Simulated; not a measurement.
**Mn3IrO4: two electronic states of one cell**

Aim: solve Mn3IrO4 (a borrowed structure type, volume estimated) from each of its saved states, at one geometry and mesh, and see which is lowest and how they differ.

Program: an electronic-structure code. Level of theory: DFT, r2SCAN, with U = 3.52 eV and J = 0.4 eV on Ir d, U = 4.66 eV and J = 0.73 eV on Mn d, plane waves, PAW. These are calculated values, not measurements.

## (1) The structure

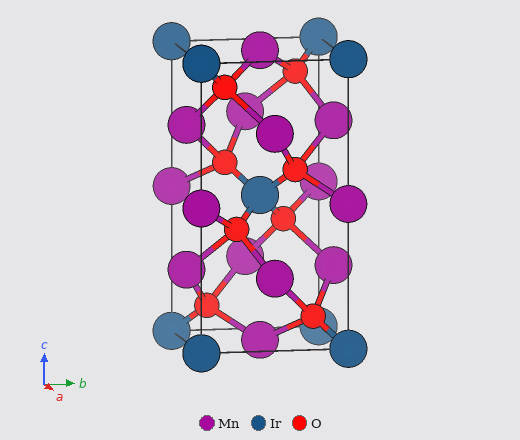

The cell, seen slightly off an axis (manganese purple, iridium blue, oxygen red). The cell drawn here is the conventional one, which holds 2 of the cells typed in the input.

The structure is tetragonal, space group I-42m (No. 121). The conventional cell has a = 4.613 Å, b = 4.613 Å, c = 9.012 Å, α = 90.00°, β = 90.00°, γ = 90.00°. Around Mn (site symmetry -42m) lie 4 O at 2.16 Å. Around Ir (site symmetry -42m) lie 4 O at 1.58 Å. Mn (site symmetry -4) is surrounded by 4 O at 2.14 Å. O (site symmetry m) has 1 Ir at 1.58 Å and 3 Mn at 2.14 to 2.16 Å as nearest neighbours.

Symmetry-reduced, conventional setting; the input below types the cell that was run:

```cif
data_structure
_symmetry_space_group_name_H-M 'I-42m'
_symmetry_Int_Tables_number 121
_cell_length_a 4.6134
_cell_length_b 4.6134
_cell_length_c 9.0119
_cell_angle_alpha 90.000
_cell_angle_beta 90.000
_cell_angle_gamma 90.000
_cell_volume 191.80
loop_
_atom_site_label
_atom_site_type_symbol
_atom_site_symmetry_multiplicity
_atom_site_Wyckoff_symbol
_atom_site_fract_x
_atom_site_fract_y
_atom_site_fract_z
_atom_site_occupancy
Mn1 Mn 2 b 0.50000 0.50000 0.00000 1
Ir1 Ir 2 a 0.00000 0.00000 0.00000 1
Mn2 Mn 4 d 0.00000 0.50000 0.75000 1
O1 O 8 i 0.80080 0.19920 0.89970 1
```

The states: A, Mn1 up, Mn3 up, Mn4 up (collinear spin); B, Mn1 up, Mn3 up, Mn4 down (collinear spin). Each run reads its own saved solution as saved_state.

## (2) State A: the run

Input file input.yaml:

```yaml
crystal:
  lattice:
    - [0.0, 4.61337241, 0.0]
    - [4.61337241, 0.0, 0.0]
    - [2.3066862, 2.3066862, -4.50594753]
  atoms:
    - { symbol: Mn, position: [0.5, 0.5, 0.0] }
    - { symbol: Ir, position: [0.0, 0.0, 0.0] }
    - { symbol: Mn, position: [0.25, 0.75, 0.5] }
    - { symbol: Mn, position: [0.75, 0.25, 0.5] }
    - { symbol: O, position: [0.0989, 0.7005, 0.2006] }
    - { symbol: O, position: [0.2995, 0.2995, 0.7994] }
    - { symbol: O, position: [0.7005, 0.0989, 0.2006] }
    - { symbol: O, position: [0.9011, 0.9011, 0.7994] }
  symmetry: { detect: false, time_reversal: true }
kpoints:
  mp_grid: { grid: [5, 5, 5], shift: [0, 0, 0] }
  band_path:
    path:
      - [0.0, 0.0, 0.0]
      - [0.5, 0.5, 0.5]
      - [0.5, 0.5, 0.25]
      - [0.0, 0.5, 0.0]
      - [0.0, 0.0, 0.0]
      - [0.0, 0.0, -0.5]
      - [0.0, 0.36896878, -0.31551561]
      - [0.0, 0.63103122, 0.31551561]
      - [0.0, 0.0, 0.0]
      - [0.5, 0.5, 0.5]
      - [0.36896878, 0.63103122, 0.5]
    npoints: 6
magnetization:
  spin_polarized: true
scf:
  occupations: { method: fermi_dirac }
  lower_state_search: "off"
  max_iter: 200
hamiltonian:
  pseudopotentials: { kind: paw }
  xc: r2scan
  hubbard:
    projectors: all-electron-ortho-atomic
    sites:
      - { species: Ir, l: d, u: 3.52, j: 0.4 }
      - { species: Mn, l: d, u: 4.66, j: 0.73 }
basis:
  ecutwfc: 500
  fft_grid_basis: typed
output:
  forces: true
  stress: true
  eigenvalues: true
  bader: true
  populations: true
  elf: true
  write_potential: true
  volumetric_format: npy
  dos:
    e_range: [-12, 8]
    de: 0.05
    projected: { site_lists: { Ir: [Ir], Mn: [Mn], O: [O] } }
checkpoint:
  read: saved_state
```

Output, cut to the lines that bear on the results:

```text
Warning: RAYON_NUM_THREADS=1 ignored (pool sized by the plan → 1); use --threads N
Mn: projections on atomic orbitals take those of the free atom [Ne] 3s2 3p6 3d5 4s2, of charge +0.00 (hamiltonian.pseudopotentials.projection_atoms); the dataset's partial waves leave at most 9.0e-7 of an orbital's norm unspanned inside its sphere
Ir: projections on atomic orbitals take those of the free atom [Kr 4d10 4f14] 5s2 5p6 5d7 6s2, of charge +0.00 (hamiltonian.pseudopotentials.projection_atoms); the dataset's partial waves leave at most 8.4e-5 of an orbital's norm unspanned inside its sphere
O: projections on atomic orbitals take those of the free atom [He] 2s2 2p4, of charge +0.00 (hamiltonian.pseudopotentials.projection_atoms); the dataset's partial waves leave at most 1.9e-8 of an orbital's norm unspanned inside its sphere
band count auto-derived: 60 (N_el = 86.0; filled up to band 43; 52 by the electrons, moments and atoms)
[...]
Pseudopotentials: kind: paw
Pseudopotential: Mn, paw, valence charge 15, recommended cutoff 500 eV (meta_gga), Mn.paw
Pseudopotential: Ir, paw, valence charge 17, recommended cutoff 500 eV (meta_gga), Ir.paw
Pseudopotential: O, paw, valence charge 6, recommended cutoff 500 eV (meta_gga), O.paw
Functional definition: r2SCAN
[...]
Crystal: 8 atoms, lattice volume = 95.901 Å³
Basis set: ecut = 500 eV, 2421 PW (Γ), exchange–correlation on 144×144×180 points (64 copies of the dense FFT grid, shifted against one another)
[...]
--- Forces (eV/Å), atoms counted from 1 ---
  atom   1  Mn    -0.00025492    -0.00024773    -0.00004733
  atom   2  Ir     0.00025339     0.00024141    -0.00006516
  atom   3  Mn     0.00028563    -0.00020735     0.00004408
  atom   4  Mn    -0.00019556     0.00028996     0.00004127
  atom   5  O    -12.04433296    12.04420139   -11.53109351
  atom   6  O     12.04431274    12.04431818    11.53132684
  atom   7  O     12.04420525   -12.04433395   -11.53110205
  atom   8  O    -12.04422862   -12.04422600    11.53093901
[...]
--- Stress (GPa, compression-positive) ---
       84.847161       0.000098       0.000191
        0.000098      84.847157       0.000203
        0.000191       0.000204      85.858187
  P = ⅓ Tr σ = 85.1842 GPa (851.842 kbar)
--- Band table (eV; the first three rows and the last of 126) ---
[...]
Occupation matrices written to <dir>
--- Löwdin populations: 8 sites ---
  site symbol       q [e]    m [muB]
     0     Mn     14.0984     4.5244
     1     Ir     15.3622    -0.2312
     2     Mn     14.0528     4.5905
     3     Mn     14.0528     4.5905
     4      O      6.8580     0.0607
     5      O      6.8580     0.0607
     6      O      6.8580     0.0607
     7      O      6.8580     0.0607
  spilling = 0.011648 (of n_electrons = 86.000000)
--- Bader charges: 8 sites ---
  site symbol  charge [e]  shift [e]    m [muB]
     0     Mn      0.8731     0.0004     4.4021
     1     Ir      1.9905     0.0150    -0.1745
     2     Mn      0.9995     0.0006     4.4585
     3     Mn      0.9995     0.0006     4.4585
     4      O     -1.2156     0.0042     0.0746
     5      O     -1.2156     0.0042     0.0746
     6      O     -1.2156     0.0042     0.0746
     7      O     -1.2158     0.0042     0.0746
  estimated error of the sums over rays = 5.5e-4 e
```

It took 7.8 min on 1 thread of an Arm CPU, shared host; peak memory 1.4 GiB.

## (3) State A: levels and charges

Counts of states in windows (eV from the Fermi level; tetrahedra), total and projected:

```
from    to  total    up  down  Ir d  Mn s  Mn d   O p
-8.0  -7.0   5.44  0.72  4.72  0.01  0.07  0.38  4.85
-7.0  -6.0   6.61  6.59  0.02  0.15  0.03  6.11  0.25
-6.0  -5.0   4.41  4.41  0.00  0.11  0.03  3.61  0.55
-5.0  -4.0   4.00  4.00  0.00  0.03  0.00  2.56  1.28
-4.0  -3.0   0.00  0.00  0.00  0.00  0.00  0.00  0.00
-3.0  -2.0   0.62  0.05  0.57  0.16  0.16  0.07  0.12
-2.0  -1.0   3.67  1.75  1.91  1.19  0.49  0.33  1.20
-1.0   0.0   2.69  0.93  1.76  0.52  0.42  0.61  0.56
 0.0   1.0   2.13  0.37  1.76  0.25  0.34  0.74  0.33
 1.0   2.0   1.98  0.89  1.09  0.35  0.26  0.57  0.34
 2.0   3.0   5.55  2.48  3.06  1.01  0.44  2.22  0.94
 3.0   4.0   9.50  1.39  8.09  0.52  0.61  6.92  0.69
 4.0   5.0   4.79  1.09  3.71  0.41  0.51  2.37  0.65
```

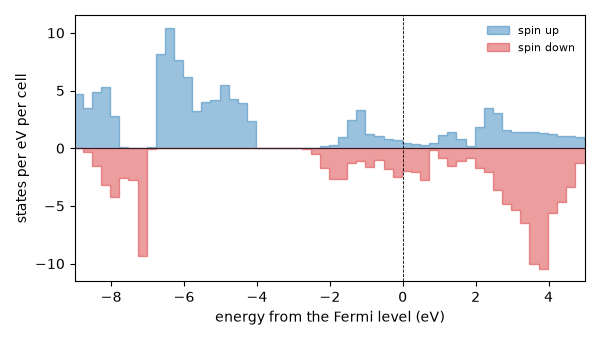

Density of states by spin, in bins of 0.25 eV.

By element, from the tables in the log (a charge is positive for electrons lost):

| element | atoms | Bader charge (e) | Bader volume (Å³) | Löwdin charge (e) | Bader moment, size (μB) |
| --- | --- | --- | --- | --- | --- |
| Mn | 3 | +0.87 to +1.00 | 13.7 to 14.8 | +0.90 to +0.95 | 4.40 to 4.46 |
| Ir | 1 | +1.99 | 11.0 | +1.64 | 0.17 |
| O | 4 | -1.22 | 10.7 | -0.86 | 0.07 |

The Löwdin projection spills 1.2 % of the electrons and depends on the orbitals chosen; where it disagrees with Bader's partition, neither is an observable.

Eigenvalues of the corrected shells' occupation matrices:

```csv
atom,shell,spin,eigenvalues
Mn1,d,up,0.99 0.99 0.99 0.99 1.00
Mn1,d,down,0.03 0.08 0.10 0.10 0.10
Ir2,d,up,0.49 0.49 0.49 0.92 0.95
Ir2,d,down,0.56 0.57 0.57 0.93 0.93
Mn3,d,up,0.99 0.99 0.99 1.00 1.00
Mn3,d,down,0.02 0.04 0.11 0.12 0.12
Mn4,d,up,0.99 0.99 0.99 1.00 1.00
Mn4,d,down,0.02 0.04 0.11 0.12 0.12
```

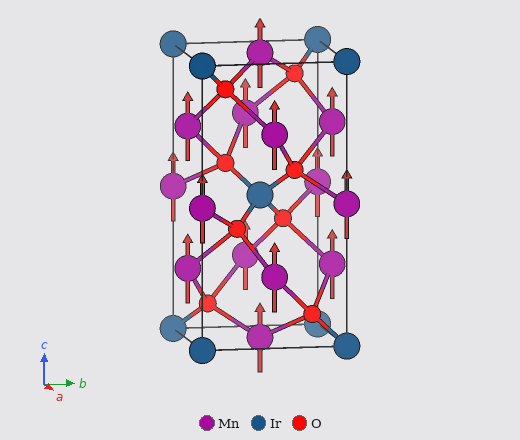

Site moments over 0.3 μB, as arrows (values hang on how the density is shared out, so they can differ from the log's spheres): up red, down blue; without spin-orbit coupling their axis is free, so they are drawn up the page.

## (4) Run from state B

input.yaml, as its differences from that of step 2:

```diff
@@ -6,6 +6,6 @@
   atoms:
-    - { symbol: Mn, position: [0.5, 0.5, 0.0] }
-    - { symbol: Ir, position: [0.0, 0.0, 0.0] }
-    - { symbol: Mn, position: [0.25, 0.75, 0.5] }
-    - { symbol: Mn, position: [0.75, 0.25, 0.5] }
+    - { symbol: Mn, position: [0.5, 0.5, 0.0], spin: 4.5 }
+    - { symbol: Ir, position: [0.0, 0.0, 0.0], spin: -1.0 }
+    - { symbol: Mn, position: [0.25, 0.75, 0.5], spin: 4.5 }
+    - { symbol: Mn, position: [0.75, 0.25, 0.5], spin: -4.5 }
     - { symbol: O, position: [0.0989, 0.7005, 0.2006] }
@@ -17,16 +17,2 @@
   mp_grid: { grid: [5, 5, 5], shift: [0, 0, 0] }
-  band_path:
-    path:
-      - [0.0, 0.0, 0.0]
-      - [0.5, 0.5, 0.5]
-      - [0.5, 0.5, 0.25]
-      - [0.0, 0.5, 0.0]
-      - [0.0, 0.0, 0.0]
-      - [0.0, 0.0, -0.5]
-      - [0.0, 0.36896878, -0.31551561]
-      - [0.0, 0.63103122, 0.31551561]
-      - [0.0, 0.0, 0.0]
-      - [0.5, 0.5, 0.5]
-      - [0.36896878, 0.63103122, 0.5]
-    npoints: 6
 magnetization:
```

Output, cut to the lines that bear on the results:

```text
Warning: RAYON_NUM_THREADS=1 ignored (pool sized by the plan → 1); use --threads N
Mn: projections on atomic orbitals take those of the free atom [Ne] 3s2 3p6 3d5 4s2, of charge +0.00 (hamiltonian.pseudopotentials.projection_atoms); the dataset's partial waves leave at most 9.0e-7 of an orbital's norm unspanned inside its sphere
Ir: projections on atomic orbitals take those of the free atom [Kr 4d10 4f14] 5s2 5p6 5d7 6s2, of charge +0.00 (hamiltonian.pseudopotentials.projection_atoms); the dataset's partial waves leave at most 8.4e-5 of an orbital's norm unspanned inside its sphere
O: projections on atomic orbitals take those of the free atom [He] 2s2 2p4, of charge +0.00 (hamiltonian.pseudopotentials.projection_atoms); the dataset's partial waves leave at most 1.9e-8 of an orbital's norm unspanned inside its sphere
[...]
[... 1 set-up line as earlier in the session ...]
[...]
       -0.000245       0.000036      87.155831
  P = ⅓ Tr σ = 87.0912 GPa (870.912 kbar)
--- Band table (eV; the first three rows and the last of 126) ---
[...]
Occupation matrices written to <dir>
--- Löwdin populations: 8 sites ---
  site symbol       q [e]    m [muB]
     0     Mn     14.1210     4.5508
     1     Ir     15.3867    -0.2187
     2     Mn     14.0712     4.6197
     3     Mn     13.9755    -4.8203
     4      O      6.8624    -0.0152
     5      O      6.8624    -0.0152
     6      O      6.8624    -0.0152
     7      O      6.8624    -0.0152
  spilling = 0.011583 (of n_electrons = 86.000000)
--- Bader charges: 8 sites ---
  site symbol  charge [e]  shift [e]    m [muB]
     0     Mn      0.8175     0.0004     4.4341
     1     Ir      1.9838     0.0148    -0.1877
     2     Mn      0.9829     0.0006     4.4914
     3     Mn      1.1011     0.0006    -4.7763
     4      O     -1.2213     0.0041    -0.0265
     5      O     -1.2213     0.0041    -0.0265
     6      O     -1.2213     0.0041    -0.0266
     7      O     -1.2214     0.0041    -0.0266
  estimated error of the sums over rays = 4.9e-4 e
```

Run time: 8.3 min. Hardware: 1 thread of an Arm CPU, shared host; peak memory 1.2 GiB.

## (5) State B: levels and charges

Counts of states in windows (eV from the Fermi level; tetrahedra), total and projected:

| from | to | total | up | down | Ir d | Mn s | Mn d | O p |
| --- | --- | --- | --- | --- | --- | --- | --- | --- |
| -8.0 | -7.0 | 2.25 | 0.46 | 1.79 | 0.02 | 0.03 | 0.70 | 1.47 |
| -7.0 | -6.0 | 9.06 | 5.99 | 3.06 | 0.20 | 0.06 | 7.30 | 1.33 |
| -6.0 | -5.0 | 4.46 | 3.03 | 1.43 | 0.06 | 0.02 | 2.87 | 1.37 |
| -5.0 | -4.0 | 0.98 | 0.98 | 0.00 | 0.01 | 0.00 | 0.58 | 0.36 |
| -4.0 | -3.0 | 0.00 | 0.00 | 0.00 | 0.00 | 0.00 | 0.00 | 0.00 |
| -3.0 | -2.0 | 1.70 | 0.45 | 1.25 | 0.50 | 0.36 | 0.15 | 0.45 |
| -2.0 | -1.0 | 3.11 | 1.80 | 1.31 | 1.02 | 0.41 | 0.26 | 1.06 |
| -1.0 | 0.0 | 2.18 | 0.65 | 1.54 | 0.39 | 0.44 | 0.42 | 0.39 |
| 0.0 | 1.0 | 3.02 | 1.12 | 1.91 | 0.44 | 0.39 | 0.95 | 0.52 |
| 1.0 | 2.0 | 3.40 | 2.25 | 1.16 | 0.56 | 0.26 | 1.34 | 0.55 |
| 2.0 | 3.0 | 6.97 | 3.02 | 3.96 | 0.63 | 0.39 | 4.57 | 0.66 |
| 3.0 | 4.0 | 8.60 | 3.07 | 5.54 | 0.77 | 0.61 | 5.52 | 1.00 |
| 4.0 | 5.0 | 3.08 | 1.43 | 1.66 | 0.13 | 0.70 | 0.89 | 0.27 |

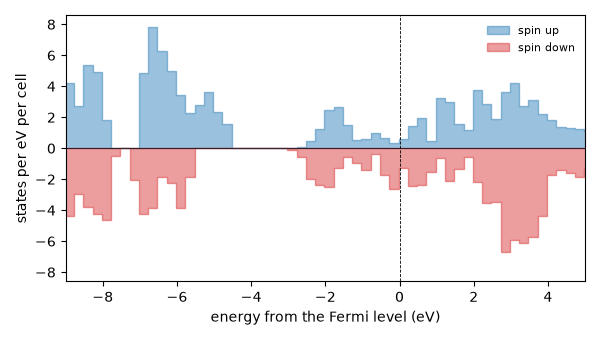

Density of states by spin, in bins of 0.25 eV.

Gathered by element (positive charge: electrons given up):

| element | atoms | Bader charge (e) | Bader volume (Å³) | Löwdin charge (e) | Bader moment, size (μB) |
| --- | --- | --- | --- | --- | --- |
| Mn | 3 | +0.82 to +1.10 | 13.2 to 15.2 | +0.88 to +1.02 | 4.43 to 4.78 |
| Ir | 1 | +1.98 | 10.9 | +1.61 | 0.19 |
| O | 4 | -1.22 | 10.7 | -0.86 | 0.03 |

The Löwdin projection spills 1.2 % of the electrons and depends on the orbitals chosen; where it disagrees with Bader's partition, neither is an observable.

Occupation eigenvalues of the Hubbard shells:

| atom | shell | spin | eigenvalues |
| --- | --- | --- | --- |
| Mn1 | d | up | 0.98 0.98 0.99 0.99 1.00 |
| Mn1 | d | down | 0.03 0.08 0.10 0.10 0.10 |
| Ir2 | d | up | 0.50 0.51 0.51 0.91 0.94 |
| Ir2 | d | down | 0.54 0.57 0.57 0.93 0.94 |
| Mn3 | d | up | 0.98 0.99 0.99 1.00 1.00 |
| Mn3 | d | down | 0.03 0.04 0.09 0.12 0.12 |
| Mn4 | d | up | 0.02 0.04 0.07 0.07 0.07 |
| Mn4 | d | down | 0.98 0.99 0.99 1.00 1.00 |

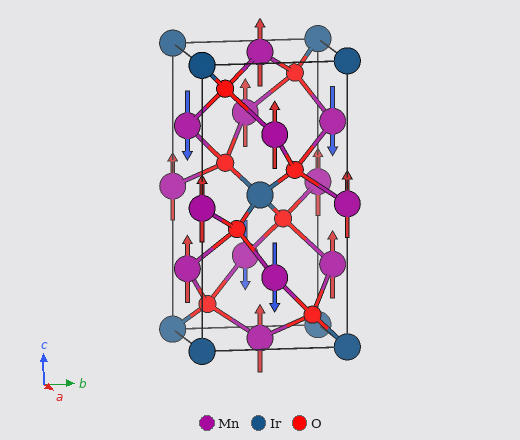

Site moments over 0.3 μB, as arrows (values hang on how the density is shared out, so they can differ from the log's spheres): up red, down blue; without spin-orbit coupling their axis is free, so they are drawn up the page.

## (6) Results

```csv
state,free energy (meV/atom),largest site moment (μB),size of the net moment (μB/cell),gap (eV),pressure (GPa),largest force (eV/Å),SCF cycles
A,0.0,4.46,13.44,metal,85.2,20.57,10
B,34.4,4.78,3.86,metal,87.1,20.36,16
```

State A wins by 34.4 meV per atom over B. At the same volume their pressures differ by 1.9 GPa. Every run converged, so convergence alone does not show that a state is the lowest.

Keep in mind: the k mesh is coarse if the cell is a metal; atoms or cell far from equilibrium.
